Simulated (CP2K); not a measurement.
# AlO (oxoaluminum) at UB3LYP/6-31G(d) (spherical functions)

Aim: the vertical doublet–quartet gap of AlO (oxoaluminum) at UB3LYP/6-31G* (spherical functions), from 2 runs. 

The calculation is run with CP2K 2026.2.

5 further runs of the same task are left out: 3 that didn't finish, 2 set aside as unsound or not needed.

## Step 1: The structure to begin with

AlO: 2 atoms, total charge 0, spin state doublet. As SMILES, `[O]=[Al]`. Geometry: relaxed at PBE0-D4/def2-TZVP.

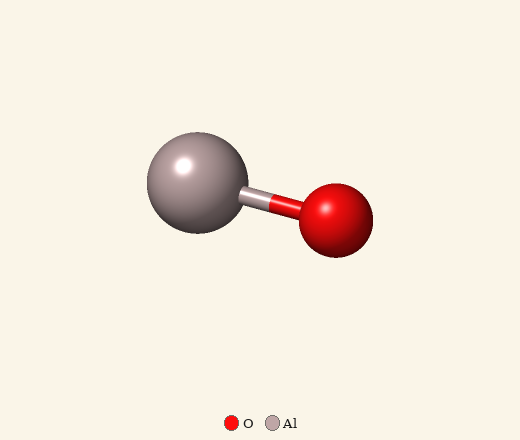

Viewed from a chosen angle; oxygen red, aluminium light grey.

## Step 2: A single-point energy at UB3LYP/6-31G(d) (spherical functions)

run.inp

```
&GLOBAL
   PROJECT run
   RUN_TYPE ENERGY
   PRINT_LEVEL MEDIUM
&END GLOBAL

&FORCE_EVAL
   METHOD Quickstep
   &DFT
      BASIS_SET_FILE_NAME ./6_31gs.basis
      POTENTIAL_FILE_NAME POTENTIAL
      MULTIPLICITY 2
      LSD T
      &QS
         METHOD GAPW
         EPS_DEFAULT 1.0E-10
      &END QS
      &MGRID
         CUTOFF 280
         REL_CUTOFF 50
         NGRIDS 4
      &END MGRID
      &POISSON
         PERIODIC NONE
         POISSON_SOLVER MULTIPOLE
      &END POISSON
      &SCF
         SCF_GUESS ATOMIC
         EPS_SCF 1.0E-07
         MAX_SCF 100
         ADDED_MOS 3
         &DIAGONALIZATION
            ALGORITHM STANDARD
         &END DIAGONALIZATION
         &MIXING
            METHOD DIRECT_P_MIXING
            ALPHA 0.4
         &END MIXING
      &END SCF
      &XC
         &XC_FUNCTIONAL
            &HYB_GGA_XC_B3LYP
            &END HYB_GGA_XC_B3LYP
         &END XC_FUNCTIONAL
         &HF
            FRACTION 0.2
            &SCREENING
               EPS_SCHWARZ 1.0E-10
            &END SCREENING
            &MEMORY
               MAX_MEMORY 1050
            &END MEMORY
         &END HF
      &END XC
      &PRINT
         &MOMENTS
            PERIODIC F
            REFERENCE COM
            MAX_MOMENT 1
         &END MOMENTS
         &MO ON
            ENERGIES T
            OCCUPATION_NUMBERS T
            NDIGITS 6
            &EACH
               QS_SCF 0
            &END EACH
            ADD_LAST NUMERIC
         &END MO
         &LOWDIN ON
         &END LOWDIN
         &HIRSHFELD OFF
         &END HIRSHFELD
      &END PRINT
   &END DFT
   &SUBSYS
      &CELL
         ABC 7 7 8.6
         PERIODIC NONE
      &END CELL
      &COORD
         SCALED T
         O    0.50000000   0.50000000   0.40582035
         Al   0.50000000   0.50000000   0.59417965
      &END COORD
      &KIND O
         BASIS_SET 6-31Gs
         POTENTIAL ALL
         LEBEDEV_GRID 194
         RADIAL_GRID 100
      &END KIND
      &KIND Al
         BASIS_SET 6-31Gs
         POTENTIAL ALL
         LEBEDEV_GRID 194
         RADIAL_GRID 100
      &END KIND
   &END SUBSYS
&END FORCE_EVAL
```

On the command line:

```console
$ OMP_NUM_THREADS=1 cp2k.psmp run.inp > run.out
```

The log of the run:

```text
CP2K| version string:                                       CP2K version 2026.2
[...]
 GLOBAL| Method name                                                        CP2K
[...]
 GLOBAL| Run type                                                         ENERGY
[...]
 DFT| Spin unrestricted (spin-polarized) Kohn-Sham calculation               UKS
 DFT| Multiplicity                                                             2
[...]
 DFT| Charge                                                                   0
[...]
 FUNCTIONAL| HYB_GGA_XC_B3LYP:
[...]
 QS| Method:                                                                GAPW
[...]
 QS| Density cutoff [a.u.]:                                                140.0
[...]
 QS| Relative density cutoff [a.u.]:                                        25.0
[...]
                             - Atoms:                                          2
[...]
                             - Spherical basis functions:                     32
[...]
 Number of electrons:                                                         11
[...]
     1 P_Mix/Diag. 0.40E+00    1.6     0.36704402      -317.6204346397 -3.18E+02
[...]
    20 DIIS/Diag.  0.21E-06    0.9     0.00000009      -317.6069121812 -1.14E-12
  *** SCF run converged in    20 steps ***
[...]
  Overlap energy of the core charge distribution:               0.00000008578585
  Self energy of the core charge distribution:               -178.85238647183613
  Core Hamiltonian energy:                                   -139.55297314673948
  Hartree energy:                                              29.94202670159959
  Exchange-correlation energy:                                 -6.68671985784753
  Hartree-Fock Exchange energy:                                -5.26257905747481
[...]
  Ideal and single determinant S**2 :                    0.750000       0.757242
[...]
                     Mulliken Population Analysis
 #  Atom  Element  Kind  Atomic population (alpha,beta) Net charge  Spin moment
       1     O        1         4.483314     4.038397    -0.521712     0.444917
       2     Al       2         6.516686     5.961603     0.521712     0.555083
 # Total charge and spin       11.000000    10.000000     0.000000     1.000000
[...]
  Dipole moment [Debye]
    X=  0.5827937E-09 Y=  0.5827911E-09 Z=  0.3557346E+01  Total=      3.5573458
 ENERGY| Total FORCE_EVAL ( QS ) energy [hartree]           -317.606912181208713
[...]
```

It took 19 s on 1 thread of Arm Neoverse V2, shared host; peak memory 0.38 GiB.

## Step 3: The quartet, same level

calc.inp

```
&GLOBAL
   PROJECT_NAME calc
   RUN_TYPE ENERGY
   PRINT_LEVEL MEDIUM
&END
&FORCE_EVAL
   METHOD Quickstep
   &DFT
      BASIS_SET_FILE_NAME ./6_31gs.basis
      POTENTIAL_FILE_NAME POTENTIAL
      MULTIPLICITY 4
      UKS T
      &QS
         METHOD GAPW
         EPS_DEFAULT 1.0E-10
      &END
      &MGRID
         CUTOFF 280
         REL_CUTOFF 50
         NGRIDS 4
      &END
      &POISSON
         PERIODIC NONE
         POISSON_SOLVER MULTIPOLE
      &END
      &SCF
         SCF_GUESS ATOMIC
         EPS_SCF 1.0E-06
         MAX_SCF 40
         &OT
            MINIMIZER DIIS
            PRECONDITIONER FULL_ALL
         &END
         &OUTER_SCF
            EPS_SCF 1.0E-06
            MAX_SCF 5
         &END
      &END
      &XC
         &XC_FUNCTIONAL
            &HYB_GGA_XC_B3LYP
            &END
         &END
         &HF
            FRACTION 0.2
            &SCREENING
               EPS_SCHWARZ 1.0E-10
            &END
            &MEMORY
               MAX_MEMORY 1050
            &END
         &END
      &END
      &PRINT
         &MOMENTS
            PERIODIC F
            REFERENCE COM
            MAX_MOMENT 1
         &END
         &MO_CUBES
            NLUMO 3
            NHOMO -1
            WRITE_CUBE F
         &END
         &LOWDIN ON
         &END
         &HIRSHFELD OFF
         &END
      &END
   &END
   &SUBSYS
      &CELL
         ABC 7 7 8.6
         PERIODIC NONE
      &END
      &COORD
         O      0.000000     0.000000    -0.024920
         Al     0.000000     0.000000     1.594970
      &END
      &TOPOLOGY
         &CENTER_COORDINATES
         &END
      &END
      &KIND O
         BASIS_SET 6-31Gs
         POTENTIAL ALL
         LEBEDEV_GRID 194
         RADIAL_GRID 100
      &END
      &KIND Al
         BASIS_SET 6-31Gs
         POTENTIAL ALL
         LEBEDEV_GRID 194
         RADIAL_GRID 100
      &END
   &END
&END
```

On the command line:

```console
$ OMP_NUM_THREADS=1 cp2k.psmp -i calc.inp -o calc.out
```

The log of the run:

```text
CP2K| version string:                                       CP2K version 2026.2
[...]
 GLOBAL| Method name                                                        CP2K
[...]
 GLOBAL| Run type                                                         ENERGY
[...]
 DFT| Spin unrestricted (spin-polarized) Kohn-Sham calculation               UKS
 DFT| Multiplicity                                                             4
[...]
 DFT| Charge                                                                   0
[...]
 FUNCTIONAL| HYB_GGA_XC_B3LYP:
[...]
 QS| Method:                                                                GAPW
[...]
 QS| Density cutoff [a.u.]:                                                140.0
[...]
 QS| Relative density cutoff [a.u.]:                                        25.0
[...]
                             - Atoms:                                          2
[...]
                             - Spherical basis functions:                     32
[...]
 Number of electrons:                                                         12
[...]
     1 OT DIIS     0.15E+00    1.7     0.66163110      -282.5767250395 -2.83E+02
[...]
    29 OT SD       0.15E+00    0.9     0.00000072      -317.4643013645 -5.64E-10
  *** SCF run converged in    29 steps ***
[...]
  Overlap energy of the core charge distribution:               0.00000008578581
  Self energy of the core charge distribution:               -178.85238647183613
  Core Hamiltonian energy:                                   -139.38409660279996
  Hartree energy:                                              29.92976079393636
  Exchange-correlation energy:                                 -6.67210350384825
  Hartree-Fock Exchange energy:                                -5.28388700530411
[...]
                     Mulliken Population Analysis
 #  Atom  Element  Kind  Atomic population (alpha,beta) Net charge  Spin moment
       1     O        1         4.699961     3.593798    -0.293759     1.106163
       2     Al       2         7.300039     5.406202     0.293759     1.893837
 # Total charge and spin       12.000000     9.000000    -0.000000     3.000000
[...]
  Dipole moment [Debye]
    X= -0.2430276E-04 Y=  0.1231702E-04 Z=  0.1510682E+01  Total=      1.5106823
[...]
 HOMO - LUMO gap [eV] :    3.807418
 ENERGY| Total FORCE_EVAL ( QS ) energy [hartree]           -317.464301364503115
[...]
```

Wall time 64 s (1 thread of Arm Neoverse V2, shared host); peak memory 0.38 GiB.

## Step 4: Outcome

At UB3LYP/6-31G* (spherical functions):

| quantity | value |
| --- | --- |
| doublet: total energy | -317.60691 Eh |
| doublet: dipole moment | 3.56 D |
| doublet: HOMO energy (highest over α and β) | -7.31 eV |
| doublet: LUMO energy (lowest over α and β) | -4.46 eV |
| doublet: ⟨S²⟩ | 0.757 |
| quartet: total energy | -317.46430 Eh |
| quartet: dipole moment | 1.51 D |
| quartet: HOMO energy (highest over α and β) | -3.45 eV |
| quartet: ⟨S²⟩ | 3.753 |
| vertical energy of the quartet above the doublet | 3.881 eV |

**Reading.** At this shape the quartet lies 3.88 eV (374 kJ/mol) above the doublet.
